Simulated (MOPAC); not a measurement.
Run report: BH2F, geometry relaxation

BH2F, computed with PM7, closed shell, dispersion built in (MOPAC 23.2.5).

The atoms were displaced at random from an optimised geometry.

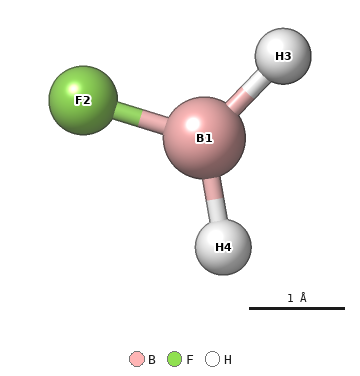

Figure 1. The input geometry (ball-and-stick view, seen on its broad side; atoms are numbered from 1 in the order of the input). Bond lengths as drawn: B–F 1.34 Å and B–H 1.17 to 1.20 Å.

**Key numbers**

| quantity | value |
| --- | --- |
| outcome | converged |
| total energy | −20.211318 hartree |
| dispersion energy | −0.000026 hartree |
| heat of formation | −71.07 kcal/mol |
| basis functions | 10 |
| largest force | 0.000 eV/Å |
| HOMO | −11.46 eV |
| LUMO | −0.40 eV |
| dipole moment | 1.49 D |
| hardware | 1 thread of Arm Neoverse V1, 24 GiB of memory available, shared host |
| peak memory | 0.078 GiB |

Notes on the run: HEAT OF FORMATION IS ESSENTIALLY STATIONARY. MOPAC's energies along a path are heats of formation.

**Input (bfh2.mop)**
```
PM7 DISP GNORM=0.01 BONDS MULLIK CYCLES=300 AUX(PRECISION=6) T=10M THREADS=1
BFH2, PM7
BF
B     -0.041222 +1    -0.004712 +1    -0.052672 +1
F      1.057064 +1    -0.291448 +1     0.650981 +1
H     -1.025588 +1    -0.654560 +1     0.188213 +1
H      0.029285 +1     0.886470 +1    -0.802797 +1
```

Launched with:
```bash
mopac bfh2.mop
```

**Output**
```
MOPAC v23.2.5
PM7 CALCULATION RESULTS

 *  PM7        - The PM7 Hamiltonian to be used
 *  THREADS=1  - MULTI-THREADING NOT USED
 *  CYCLES=    - DO A MAXIMUM OF 300 STEPS
 *  GNORM      - EXIT WHEN GRADIENT NORM DROPS BELOW 0.010
 *  AUX        - OUTPUT AUXILIARY INFORMATION
 *  DISP       - PRINT DISPERSION AND HYDROGEN BOND ENERGIES
 *  BONDS      - FINAL BOND-ORDER MATRIX TO BE PRINTED
 *  MULLIK     - THE MULLIKEN ANALYSIS TO BE PERFORMED
PM7 DISP GNORM=0.01 BONDS MULLIK CYCLES=300 AUX(PRECISION=6) T=10M THREADS=1
 BFH2, PM7
 BF
   ATOM   CHEMICAL          X               Y               Z
  NUMBER   SYMBOL      (ANGSTROMS)     (ANGSTROMS)     (ANGSTROMS)

     1       B         -0.04122200  *  -0.00471200  *  -0.05267200  *
     2       F          1.05706400  *  -0.29144800  *   0.65098100  *
     3       H         -1.02558800  *  -0.65456000  *   0.18821300  *
     4       H          0.02928500  *   0.88647000  *  -0.80279700  *

          CARTESIAN COORDINATES

    NO.       ATOM           X           Y           Z

     1         B         -0.0412     -0.0047     -0.0527
     2         F          1.0571     -0.2914      0.6510
     3         H         -1.0256     -0.6546      0.1882
     4         H          0.0293      0.8865     -0.8028

           Empirical Formula: H2 B F  =     4 atoms

      MOLECULAR POINT GROUP   :   C2v

      RHF CALCULATION, NO. OF DOUBLY OCCUPIED LEVELS = 6

          Geometry optimization using EF

          DIAGONAL MATRIX USED AS START HESSIAN
```

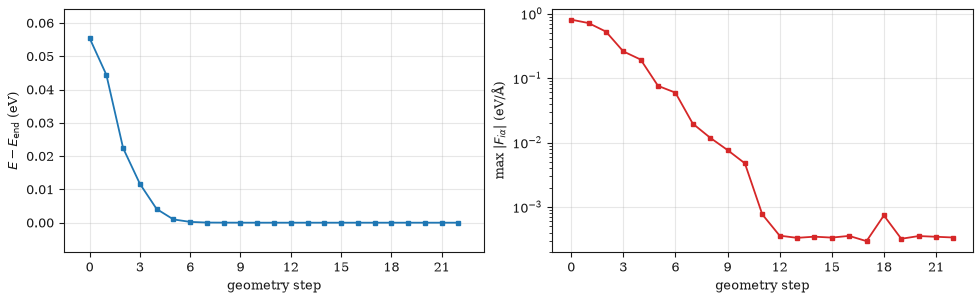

Figure 2. Progress of the relaxation, step by step (steps are counted from 0).

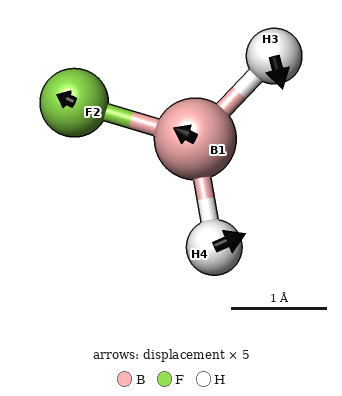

Figure 3. The starting structure with the displacements as black arrows, magnified 5 times (ball-and-stick view, seen on its broad side). The two geometries are laid on each other by the best rigid fit. The largest moves after the best rigid fit, 0.074 Å, are those of H3 and H4. Largest moves by element: H 0.074 Å, B 0.054 Å, F 0.043 Å. Among the contacts that change: B1–H4 1.167 → 1.185 Å, B1–H3 1.204 → 1.185 Å, B1–F2 1.336 → 1.327 Å. Among the angles that change: H3–B1–H4 126.2° → 115.3°, F2–B1–H3 116.8° → 122.3°. The energy falls by 0.055 eV in 22 geometry steps. The largest force component goes from 0.81 to 0.00034 eV/Å. (Atoms are counted from 1 in the order of the input.)

```
 CYCLE:     1 TIME:   0.000 TIME LEFT: 10.00M  GRAD.:    30.542 HEAT: -69.79307
 CYCLE:     2 TIME:   0.000 TIME LEFT: 10.00M  GRAD.:    36.196 HEAT: -70.04751
 CYCLE:     3 TIME:   0.008 TIME LEFT: 10.00M  GRAD.:    17.503 HEAT: -70.55562
 CYCLE:     4 TIME:   0.000 TIME LEFT: 10.00M  GRAD.:    12.827 HEAT: -70.80284
 CYCLE:     5 TIME:   0.000 TIME LEFT: 10.00M  GRAD.:     8.375 HEAT: -70.97733
 CYCLE:     6 TIME:   0.000 TIME LEFT: 10.00M  GRAD.:     3.332 HEAT: -71.04950
 CYCLE:     7 TIME:   0.000 TIME LEFT: 10.00M  GRAD.:     1.846 HEAT: -71.06655
 CYCLE:     8 TIME:   0.000 TIME LEFT: 10.00M  GRAD.:     0.777 HEAT: -71.07121
 CYCLE:     9 TIME:   0.000 TIME LEFT: 10.00M  GRAD.:     0.464 HEAT: -71.07169
 CYCLE:    10 TIME:   0.000 TIME LEFT: 10.00M  GRAD.:     0.309 HEAT: -71.07199
 CYCLE:    11 TIME:   0.000 TIME LEFT: 10.00M  GRAD.:     0.163 HEAT: -71.07209
 CYCLE:    12 TIME:   0.000 TIME LEFT: 10.00M  GRAD.:     0.034 HEAT: -71.07211
 CYCLE:    13 TIME:   0.000 TIME LEFT: 10.00M  GRAD.:     0.016 HEAT: -71.07211
 CYCLE:    14 TIME:   0.008 TIME LEFT: 10.00M  GRAD.:     0.016 HEAT: -71.07211
 CYCLE:    15 TIME:   0.000 TIME LEFT: 10.00M  GRAD.:     0.016 HEAT: -71.07211
 CYCLE:    16 TIME:   0.000 TIME LEFT: 10.00M  GRAD.:     0.016 HEAT: -71.07211
 CYCLE:    17 TIME:   0.000 TIME LEFT: 10.00M  GRAD.:     0.016 HEAT: -71.07211
 CYCLE:    18 TIME:   0.000 TIME LEFT: 10.00M  GRAD.:     0.016 HEAT: -71.07211
 CYCLE:    19 TIME:   0.000 TIME LEFT: 10.00M  GRAD.:     0.033 HEAT: -71.07211
 CYCLE:    20 TIME:   0.000 TIME LEFT: 10.00M  GRAD.:     0.016 HEAT: -71.07211
 CYCLE:    21 TIME:   0.000 TIME LEFT: 10.00M  GRAD.:     0.016 HEAT: -71.07211
 CYCLE:    22 TIME:   0.000 TIME LEFT: 10.00M  GRAD.:     0.016 HEAT: -71.07211
 CYCLE:    23 TIME:   0.000 TIME LEFT: 10.00M  GRAD.:     0.016 HEAT: -71.07211

 HEAT OF FORMATION IS ESSENTIALLY STATIONARY

 -------------------------------------------------------------------------------
 PM7 DISP GNORM=0.01 BONDS MULLIK CYCLES=300 AUX(PRECISION=6) T=10M THREADS=1
 BFH2, PM7
 BF

     GEOMETRY OPTIMISED USING EIGENVECTOR FOLLOWING (EF).
     SCF FIELD WAS ACHIEVED

                              PM7 CALCULATION

          FINAL HEAT OF FORMATION =        -71.07211 KCAL/MOL =    -297.36570 KJ/MOL

          TOTAL ENERGY            =     -12682.79361 KCAL/MOL = ELECTRONIC ENERGY + CORE-CORE REPULSION
          ENERGY OF ATOMS         =      12611.73783 KCAL/MOL
                              SUM =        -71.05578 KCAL/MOL
          DISPERSION ENERGY       =         -0.01633 KCAL/MOL
                              SUM =        -71.07211 KCAL/MOL = FINAL HEAT OF FORMATION

          TOTAL ENERGY            =       -549.97798 EV
          ELECTRONIC ENERGY       =       -838.59368 EV
          CORE-CORE REPULSION     =        288.61569 EV
          COSMO AREA              =         63.64 SQUARE ANGSTROMS
          COSMO VOLUME            =         45.69 CUBIC ANGSTROMS

          GRADIENT NORM           =          0.01610          =       0.00805 PER ATOM
          IONIZATION POTENTIAL    =         11.461476 EV
          HOMO LUMO ENERGIES (EV) =        -11.461 -0.404
          NO. OF FILLED LEVELS    =          6
          MOLECULAR WEIGHT        =         31.8242         POINT GROUP:  C2v

          MOLECULAR DIMENSIONS (Angstroms)

            Atom       Atom       Distance
            H     4    F     2     2.20206
            H     3    H     4     1.78384
            H     3    B     1     0.00010

          SCF CALCULATIONS        =         25

          WALL-CLOCK TIME         =      0.023 SECONDS
          COMPUTATION TIME        =      0.023 SECONDS

   ATOM   CHEMICAL          X               Y               Z
  NUMBER   SYMBOL      (ANGSTROMS)     (ANGSTROMS)     (ANGSTROMS)

     1       B         -0.02643051  *  -0.00679096  *  -0.03032526  *
     2       F          1.07001654  *  -0.29723678  *   0.65817882  *
     3       H         -1.04215957  *  -0.60055375  *   0.11458053  *
     4       H         -0.05881951  *   0.86440480  *  -0.83359894  *

                             CARTESIAN COORDINATES

   1    B       -0.026430507    -0.006790960    -0.030325265
   2    F        1.070016537    -0.297236781     0.658178822
   3    H       -1.042159567    -0.600553747     0.114580530
   4    H       -0.058819506     0.864404799    -0.833598943

           Empirical Formula: H2 B F  =     4 atoms

      MOLECULAR POINT GROUP   :   C2v

                  EIGENVALUES
 -39.97425 -17.09634 -16.30205 -15.38790 -14.47174 -11.46148  -0.40434   3.02908
   3.65126   5.39486

              NET ATOMIC CHARGES AND DIPOLE CONTRIBUTIONS

  ATOM NO.   TYPE          CHARGE      No. of ELECS.   s-Pop       p-Pop
    1          B           0.264124        2.7359     0.81520     1.92068
    2          F          -0.323271        7.3233     1.94391     5.37936
    3          H           0.029573        0.9704     0.97043
    4          H           0.029574        0.9704     0.97043
 DIPOLE           X         Y         Z       TOTAL
 POINT-CHG.    -1.851     0.490    -1.163     2.240
 HYBRID         0.619    -0.164     0.389     0.749
 SUM           -1.233     0.327    -0.774     1.492

          ATOMIC ORBITAL ELECTRON POPULATIONS

     Atom    s        px        py        pz
    1  B   0.81520   0.73952   0.68547   0.49570
    2  F   1.94391   1.65791   1.91721   1.80423
    3  H   0.97043
    4  H   0.97043

          BONDING CONTRIBUTION OF EACH M.O.

  0.2828  1.5649  0.3367  0.4639  1.8038  1.5944 -0.4639 -1.6382 -2.0915 -1.8530

            (VALENCIES)   BOND ORDERS

     1  B     (2.999)     2  F 1.031     3  H 0.984     4  H 0.984

     2  F     (1.049)     1  B 1.031

     3  H     (0.999)     1  B 0.984

     4  H     (0.999)     1  B 0.984

           MULLIKEN POPULATION ANALYSIS

        MULLIKEN POPULATIONS AND CHARGES

      NO.  ATOM   POPULATION      CHARGE
        1    B     2.723005      0.276995
        2    F     7.358675     -0.358675
        3    H     0.959161      0.040839
        4    H     0.959160      0.040840

 *                    *
 * JOB ENDED NORMALLY *
 *                    *

 TOTAL JOB TIME:             0.02 SECONDS

 == MOPAC DONE ==
```

**Trajectory as extended XYZ (Å, eV, eV/Å), 23 frames, from step=0 to step=22**
```
4
Properties=species:S:1:pos:R:3:forces:R:3 step=0 energy=-3.02651
B    -0.0412   -0.0047   -0.0527    0.2118  -0.5723   0.8109
F     1.0571   -0.2914    0.6510    0.0269  -0.0700   0.0018
H    -1.0256   -0.6546    0.1882    0.1465   0.3935  -0.3783
H     0.0293    0.8865   -0.8028   -0.3851   0.2488  -0.4344
4
Properties=species:S:1:pos:R:3:forces:R:3 step=1 energy=-3.03755
B    -0.0364   -0.0158   -0.0260   -0.1565   0.6965  -0.6935
F     1.0542   -0.2891    0.6443    0.7175  -0.2624   0.5178
H    -1.0232   -0.6392    0.1578   -0.1863   0.1044  -0.1671
H     0.0236    0.8970   -0.8309   -0.3748  -0.5385   0.3428
4
Properties=species:S:1:pos:R:3:forces:R:3 step=2 energy=-3.05958
B    -0.0437   -0.0097   -0.0315    0.5291   0.2399  -0.0501
F     1.0632   -0.2919    0.6497    0.0366  -0.0835   0.1026
H    -1.0257   -0.6327    0.1477   -0.2500   0.0344  -0.1161
H     0.0110    0.8828   -0.8259   -0.3157  -0.1908   0.0636
4
Properties=species:S:1:pos:R:3:forces:R:3 step=3 energy=-3.07030
B    -0.0368   -0.0025   -0.0288    0.1115  -0.2608   0.1587
F     1.0647   -0.2937    0.6505    0.1008  -0.0790   0.1502
H    -1.0350   -0.6284    0.1324    0.0083   0.1461  -0.0855
H    -0.0090    0.8627   -0.8228   -0.2206   0.1937  -0.2234
4
Properties=species:S:1:pos:R:3:forces:R:3 step=4 energy=-3.07787
B    -0.0355   -0.0015   -0.0248    0.1882  -0.1946   0.0677
F     1.0703   -0.2960    0.6537   -0.0904  -0.0068   0.0309
H    -1.0413   -0.6174    0.1150    0.0260   0.0895  -0.0078
H    -0.0311    0.8587   -0.8327   -0.1239   0.1119  -0.0909
4
Properties=species:S:1:pos:R:3:forces:R:3 step=5 energy=-3.08100
B    -0.0307   -0.0044   -0.0242    0.0760  -0.0459  -0.0654
F     1.0717   -0.2967    0.6559   -0.0572  -0.0054   0.0284
H    -1.0448   -0.6054    0.1069    0.0231   0.0263   0.0312
H    -0.0493    0.8591   -0.8361   -0.0419   0.0250   0.0059
4
Properties=species:S:1:pos:R:3:forces:R:3 step=6 energy=-3.08174
B    -0.0280   -0.0068   -0.0271    0.0183   0.0114  -0.0596
F     1.0712   -0.2967    0.6572   -0.0247  -0.0097   0.0194
H    -1.0451   -0.6005    0.1091    0.0180   0.0025   0.0233
H    -0.0561    0.8620   -0.8346   -0.0115  -0.0042   0.0169
4
Properties=species:S:1:pos:R:3:forces:R:3 step=7 energy=-3.08194
B    -0.0266   -0.0079   -0.0300   -0.0039   0.0197  -0.0142
F     1.0705   -0.2967    0.6581   -0.0092  -0.0094   0.0048
H    -1.0443   -0.5991    0.1132    0.0148  -0.0027   0.0061
H    -0.0584    0.8645   -0.8328   -0.0016  -0.0076   0.0032
4
Properties=species:S:1:pos:R:3:forces:R:3 step=8 energy=-3.08196
B    -0.0265   -0.0077   -0.0305   -0.0031   0.0111   0.0018
F     1.0703   -0.2968    0.6582   -0.0067  -0.0076   0.0005
H    -1.0437   -0.5996    0.1143    0.0119  -0.0006   0.0011
H    -0.0583    0.8647   -0.8326   -0.0022  -0.0029  -0.0033
4
Properties=species:S:1:pos:R:3:forces:R:3 step=9 energy=-3.08197
B    -0.0265   -0.0072   -0.0306    0.0004   0.0003   0.0077
F     1.0701   -0.2970    0.6582   -0.0044  -0.0035  -0.0008
H    -1.0428   -0.6004    0.1148    0.0066   0.0017  -0.0012
H    -0.0582    0.8646   -0.8329   -0.0026   0.0015  -0.0057
4
Properties=species:S:1:pos:R:3:forces:R:3 step=10 energy=-3.08198
B    -0.0265   -0.0069   -0.0305    0.0009  -0.0021   0.0048
F     1.0700   -0.2972    0.6582   -0.0016  -0.0006  -0.0006
H    -1.0422   -0.6006    0.1148    0.0017   0.0014  -0.0011
H    -0.0585    0.8645   -0.8334   -0.0011   0.0014  -0.0031
4
Properties=species:S:1:pos:R:3:forces:R:3 step=11 energy=-3.08198
B    -0.0264   -0.0068   -0.0303    0.0003  -0.0008   0.0008
F     1.0700   -0.2972    0.6582   -0.0002   0.0001   0.0001
H    -1.0421   -0.6006    0.1146   -0.0002   0.0005  -0.0002
H    -0.0588    0.8644   -0.8336    0.0001   0.0001  -0.0007
4
Properties=species:S:1:pos:R:3:forces:R:3 step=12 energy=-3.08198
B    -0.0264   -0.0068   -0.0303    0.0001  -0.0001  -0.0002
F     1.0700   -0.2972    0.6582   -0.0002   0.0000   0.0004
H    -1.0422   -0.6006    0.1146   -0.0002   0.0003   0.0001
H    -0.0588    0.8644   -0.8336    0.0002  -0.0002  -0.0003
4
Properties=species:S:1:pos:R:3:forces:R:3 step=13 energy=-3.08198
B    -0.0264   -0.0068   -0.0303    0.0001   0.0000  -0.0001
F     1.0700   -0.2972    0.6582   -0.0002   0.0000   0.0003
H    -1.0422   -0.6006    0.1146   -0.0001   0.0003   0.0001
H    -0.0588    0.8644   -0.8336    0.0002  -0.0003  -0.0003
4
Properties=species:S:1:pos:R:3:forces:R:3 step=14 energy=-3.08198
B    -0.0264   -0.0068   -0.0303    0.0001   0.0000  -0.0001
F     1.0700   -0.2972    0.6582   -0.0002   0.0000   0.0003
H    -1.0422   -0.6006    0.1146   -0.0001   0.0003   0.0001
H    -0.0588    0.8644   -0.8336    0.0002  -0.0002  -0.0003
4
Properties=species:S:1:pos:R:3:forces:R:3 step=15 energy=-3.08198
B    -0.0264   -0.0068   -0.0303    0.0001   0.0000  -0.0001
F     1.0700   -0.2972    0.6582   -0.0002   0.0000   0.0003
H    -1.0422   -0.6006    0.1146   -0.0001   0.0003   0.0001
H    -0.0588    0.8644   -0.8336    0.0002  -0.0003  -0.0003
4
Properties=species:S:1:pos:R:3:forces:R:3 step=16 energy=-3.08198
B    -0.0264   -0.0068   -0.0303    0.0001   0.0000  -0.0002
F     1.0700   -0.2972    0.6582   -0.0002   0.0000   0.0004
H    -1.0422   -0.6006    0.1146   -0.0001   0.0002   0.0001
H    -0.0588    0.8644   -0.8336    0.0002  -0.0002  -0.0003
4
Properties=species:S:1:pos:R:3:forces:R:3 step=17 energy=-3.08198
B    -0.0264   -0.0068   -0.0303    0.0001  -0.0001  -0.0001
F     1.0700   -0.2972    0.6582   -0.0002   0.0001   0.0003
H    -1.0422   -0.6006    0.1146   -0.0001   0.0003   0.0001
H    -0.0588    0.8644   -0.8336    0.0002  -0.0003  -0.0003
4
Properties=species:S:1:pos:R:3:forces:R:3 step=18 energy=-3.08198
B    -0.0264   -0.0068   -0.0303    0.0000   0.0006  -0.0006
F     1.0700   -0.2972    0.6582   -0.0002  -0.0005   0.0007
H    -1.0422   -0.6005    0.1145    0.0001   0.0000   0.0004
H    -0.0588    0.8644   -0.8336    0.0001  -0.0001  -0.0006
4
Properties=species:S:1:pos:R:3:forces:R:3 step=19 energy=-3.08198
B    -0.0264   -0.0068   -0.0303    0.0001   0.0000  -0.0001
F     1.0700   -0.2972    0.6582   -0.0002   0.0000   0.0003
H    -1.0422   -0.6006    0.1146   -0.0001   0.0003   0.0001
H    -0.0588    0.8644   -0.8336    0.0002  -0.0002  -0.0003
4
Properties=species:S:1:pos:R:3:forces:R:3 step=20 energy=-3.08198
B    -0.0264   -0.0068   -0.0303    0.0001   0.0000  -0.0002
F     1.0700   -0.2972    0.6582   -0.0002   0.0000   0.0004
H    -1.0422   -0.6006    0.1146   -0.0001   0.0002   0.0001
H    -0.0588    0.8644   -0.8336    0.0002  -0.0003  -0.0003
4
Properties=species:S:1:pos:R:3:forces:R:3 step=21 energy=-3.08198
B    -0.0264   -0.0068   -0.0303    0.0001   0.0000  -0.0001
F     1.0700   -0.2972    0.6582   -0.0002   0.0000   0.0003
H    -1.0422   -0.6006    0.1146   -0.0001   0.0002   0.0001
H    -0.0588    0.8644   -0.8336    0.0002  -0.0003  -0.0003
4
Properties=species:S:1:pos:R:3:forces:R:3 step=22 energy=-3.08198
B    -0.0264   -0.0068   -0.0303    0.0001   0.0000  -0.0001
F     1.0700   -0.2972    0.6582   -0.0002   0.0000   0.0003
H    -1.0422   -0.6006    0.1146   -0.0001   0.0003   0.0001
H    -0.0588    0.8644   -0.8336    0.0002  -0.0002  -0.0003
```

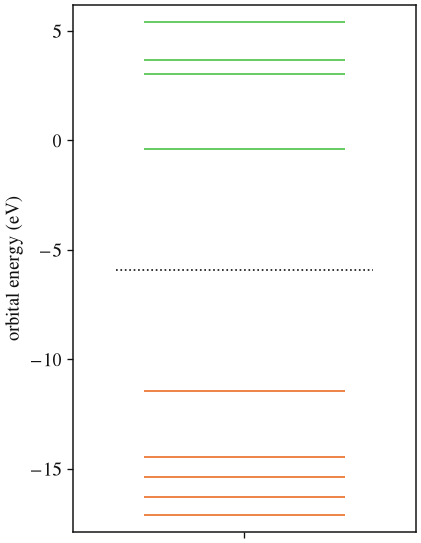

Figure 4. Orbital energies near the frontier; the dotted line parts filled from empty levels, and levels within 0.02 eV of each other stand side by side. Highest filled −11.46 eV, lowest empty −0.40 eV, 11.06 eV apart.

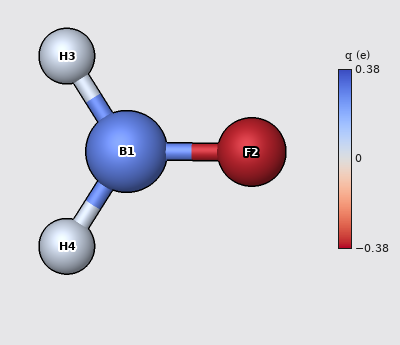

Figure 5. Mulliken charges, as the colour of each atom (ball-and-stick view, seen at a tilt; atoms are numbered from 1 in the order of the input). By element: B +0.28, F −0.36 and H +0.04 e.
